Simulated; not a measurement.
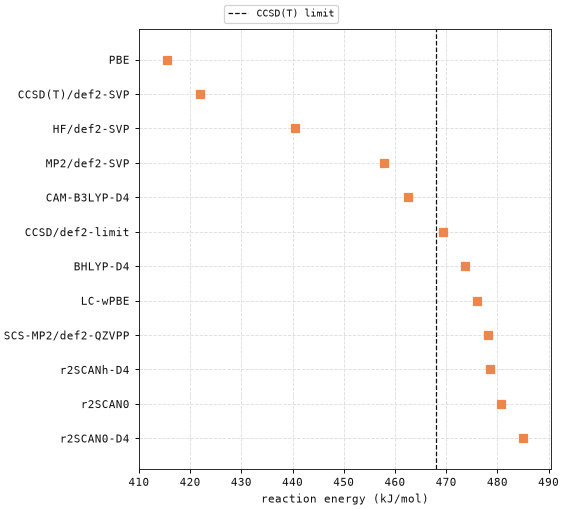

Electronic reaction energy of SiN₂H₄BrCl (N[Si](N)(Cl)Br) → SiBrCl (Cl[Si]Br) [singlet] + N₂H₄ (NN) (SMILES in brackets) at several levels (functionals in def2-TZVPP unless a basis is named), isolated molecules at PBE0-D4 triple-zeta geometries, minima by their frequencies, no zero-point or thermal terms. The line is frozen-core CCSD(T) at the basis limit (MP2 extrapolated from triple and quadruple zeta, plus CCSD(T) less MP2 in a smaller set). No dispersion term is added to PBE, LC-wPBE and r2SCAN0. The distance of CCSD(T)/def2-SVP, HF/def2-SVP, MP2/def2-SVP and SCS-MP2/def2-QZVPP to the limit includes basis error. The limit lies 8.8 kJ/mol from CCSD(T)/def2-TZVPP, so the line itself is uncertain by a part of that.

Q: What do zero-point energy and temperature add?

A: Zero-point change −0.8 kJ/mol; at 298.15 K and 1 bar the CCSD(T) limit plus thermal terms gives an enthalpy of reaction of 468.6 and a free energy of 419.7 kJ/mol (harmonic PBE0-D4 modes, ideal gas).

Q: Give the values.

A:
| level | kJ/mol | less CCSD(T) limit |
| --- | --- | --- |
| PBE | 415.5 | −52.6 |
| CCSD(T)/def2-SVP | 421.9 | −46.2 |
| HF/def2-SVP | 440.5 | −27.5 |
| MP2/def2-SVP | 457.9 | −10.2 |
| CAM-B3LYP-D4 | 462.5 | −5.5 |
| CCSD/def2-limit | 469.4 | 1.3 |
| BHLYP-D4 | 473.7 | 5.6 |
| LC-wPBE | 476.1 | 8.0 |
| SCS-MP2/def2-QZVPP | 478.2 | 10.1 |
| r2SCANh-D4 | 478.5 | 10.4 |
| r2SCAN0 | 480.8 | 12.7 |
| r2SCAN0-D4 | 485.0 | 16.9 |
| CCSD(T) limit | 468.1 | 0.0 |

Known limits of this run: no scalar relativity up to krypton; outer-core shells are correlated without core-valence functions, which makes the correlated values less sure.
